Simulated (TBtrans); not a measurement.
# Conductance against thickness: layers of Cu in Mo(110), on the host's sites

Runs of layers of Cu in Mo(110), on the host's sites, by LDA in SIESTA and TBtrans, DZP basis; each point is a run of its own. The atoms stand where they were built, without relaxation. Both spins are treated alike.

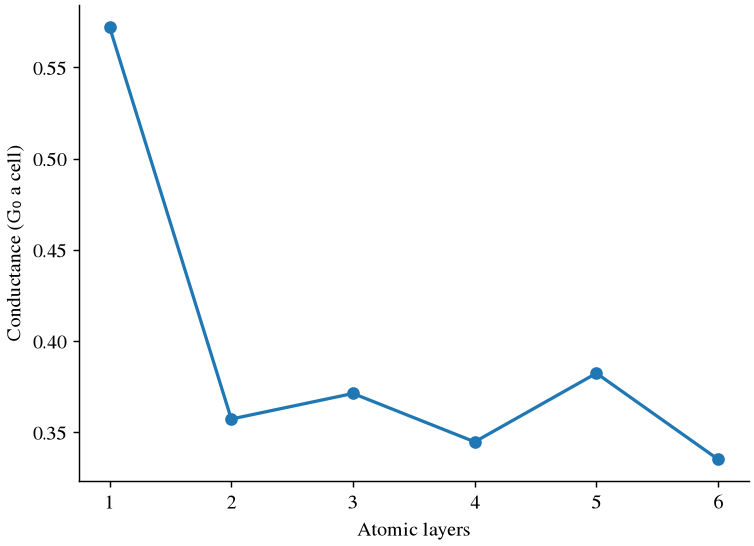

With one layer the conductance is 0.572 G₀ a cell, with six it is 0.335. It rises and falls from point to point rather than steadily; interference in the film and the limited mesh of k-points can both do that. In the plane the film is squeezed or stretched to the host's lattice.

| Atomic layers | Conductance (G₀ a cell) |
| --- | --- |
| 1 | 0.572 |
| 2 | 0.357 |
| 3 | 0.371 |
| 4 | 0.345 |
| 5 | 0.382 |
| 6 | 0.335 |

Unless a measurement is named, the values are calculated.

Measured cost of this study's runs, whether or not they are used above (TBtrans, transmission, LDA, k-mesh 8×10×2, basis DZP, transverse mesh 16×18), all on 4 MPI ranks of Intel Xeon Platinum 8259CL at 2.50GHz (Skylake/Cascade Lake), shared host:

| formula | atoms | wall time |
| --- | --- | --- |
| CuMo13 | 14 | 2.3 min |
| CuMo6 | 14 | 90 s |
| Cu3Mo13 | 16 | 2.1 min |
| CuMo3 | 16 | 1.8 min |
| Cu5Mo13 | 18 | 1.9 min |
| CuMo2 | 18 | 93 s |

Each time is that of one step. Some steps read the files of earlier runs, which need not all be listed here.
